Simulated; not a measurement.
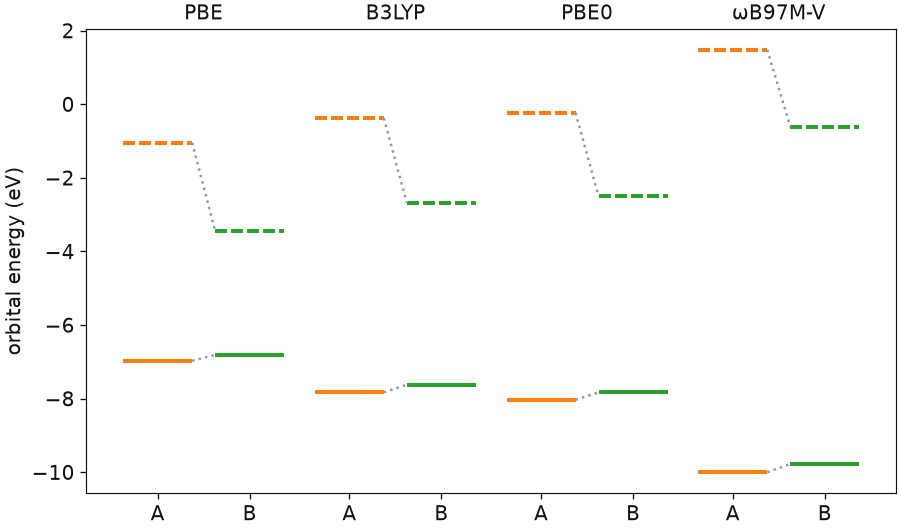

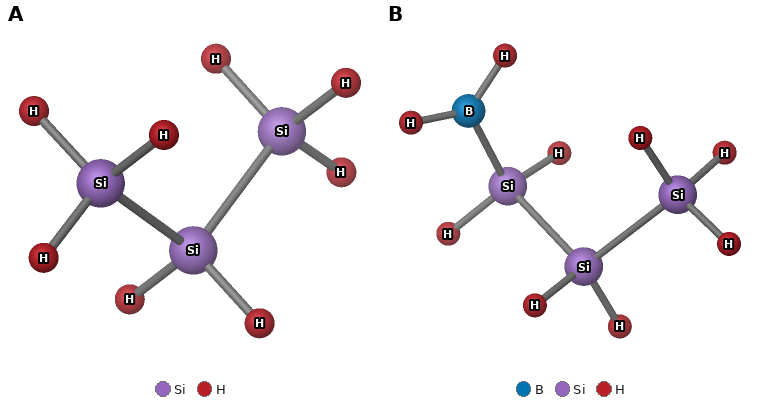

One change: A, Si₃H₈ (SMILES [SiH3][SiH2][SiH3]), becomes B, BSi₃H₉ (SMILES B[SiH2][SiH2][SiH3]). H on Si is replaced by BH₂. HOMO (solid) and LUMO (dashed) computed in def2-TZVPP at PBE0-D4/def2-TZVP geometries, both minima by their frequencies, gas phase. Empty levels above zero depend strongly on the basis.

**What does the change do to HOMO and LUMO?**

PBE: the HOMO rises by 0.16 eV, the LUMO falls by 2.40 eV, and the separation goes from 5.93 to 3.37 eV. B3LYP: the HOMO rises by 0.20 eV, the LUMO falls by 2.31 eV, and the separation goes from 7.45 to 4.94 eV. PBE0: the HOMO rises by 0.20 eV, the LUMO falls by 2.27 eV, and the separation goes from 7.80 to 5.32 eV. ωB97M-V: the HOMO rises by 0.22 eV, the LUMO falls by 2.09 eV, and the separation goes from 11.48 to 9.16 eV.

**Do the functionals agree on the effect?**

They agree on the direction for both levels; the HOMO shift lies between 0.16 and 0.22 eV and the LUMO shift between −2.40 and −2.09 eV, while the separations themselves differ by up to 5.8 eV between functionals.

Caveats: one conformer of each flexible molecule.
